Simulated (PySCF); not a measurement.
**C2H8Si2: density, localisation and related maps**

```xyz
12

Si    0.7177   -0.5286    0.9929
H     1.9432    0.0865    1.5909
H     0.4366   -1.8182    1.6980
C     0.7785   -0.6870   -0.9061
Si   -0.6808    0.5367   -0.9855
H    -1.9117   -0.0181   -1.6306
H    -0.3375    1.8358   -1.6435
C    -0.7776    0.6516    0.9152
H     0.5491   -1.6959   -1.2825
H     1.7089   -0.3477   -1.3855
H    -0.6092    1.6557    1.3328
H    -1.7019    0.2466    1.3549
```

Geometry: PBE0-D3(BJ)/def2-SVP.

Level of theory: PBE0/pcSseg-1, SCF density, gas phase, non-relativistic (PySCF 2.14.0).

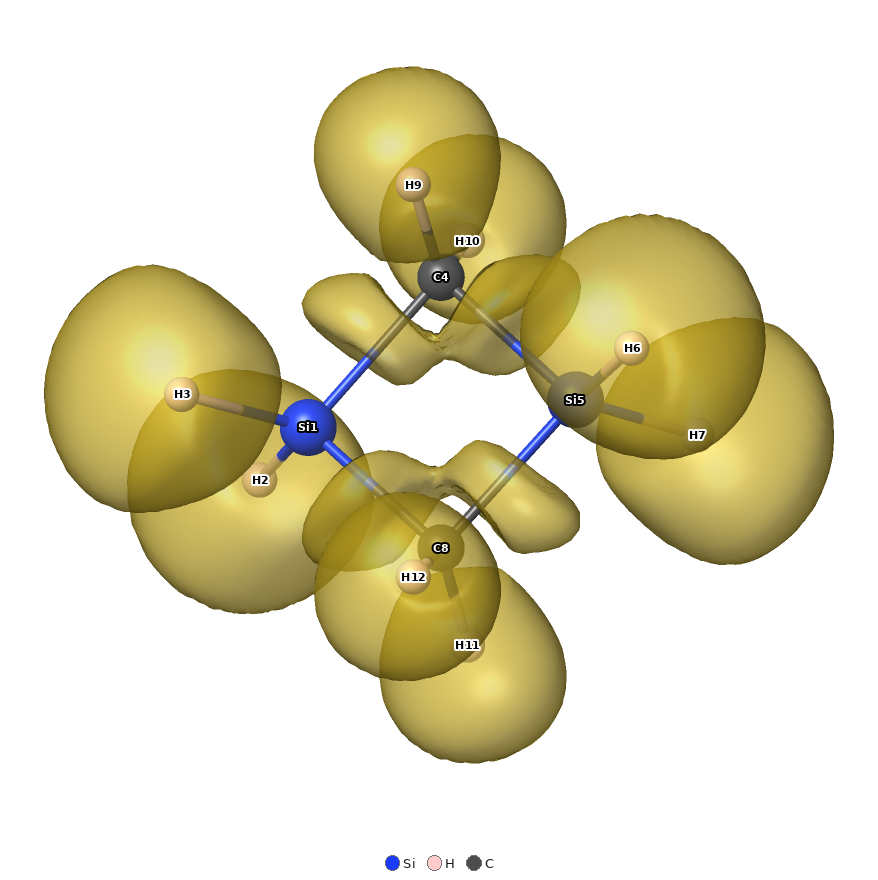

Figure 1. Isosurface of the ELF at 0.75 (yellow), seen at a tilt. Core shells and regions of very low density are left out.

Q: Describe the localisation domains.

A: At this value the surface marks out eight regions around hydrogen nuclei and two regions on C in which the atom's valence shell and bonds are merged.


C–Si (1.91 Å): the ELF peaks at about 0.95 between the atoms: a covalent bond. C–H (1.10 Å): the ELF climbs to about 1 towards the hydrogen, as it does in any bond to H (a covalent bond by its length).

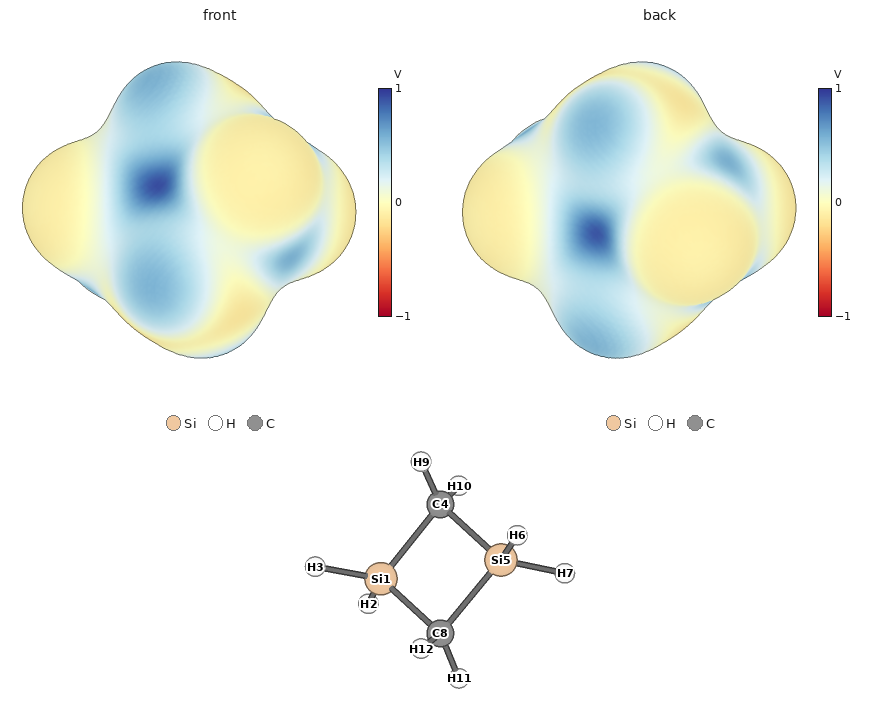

Figure 2. The molecular electrostatic potential painted on the density surface at 0.001 e/bohr³, seen from the front and from behind; red is negative and blue positive. The bare structure is drawn below in the same view.

Q: Where is the surface potential most negative and most positive?

A: The most negative region (about −0.1 V) lies over the C and H atoms, the most positive (about +0.9 V) over Si1 and Si5.

Q: How polar is the molecule by this calculation?

A: Its dipole moment is 0.04 D.

Cost: the PBE0/pcSseg-1 NMR shielding run behind this (12 atoms in its input) took 6.2 s on one thread of AMD EPYC 9R45, with a peak memory of 0.68 GiB. The host was shared with other jobs, which can slow a run.
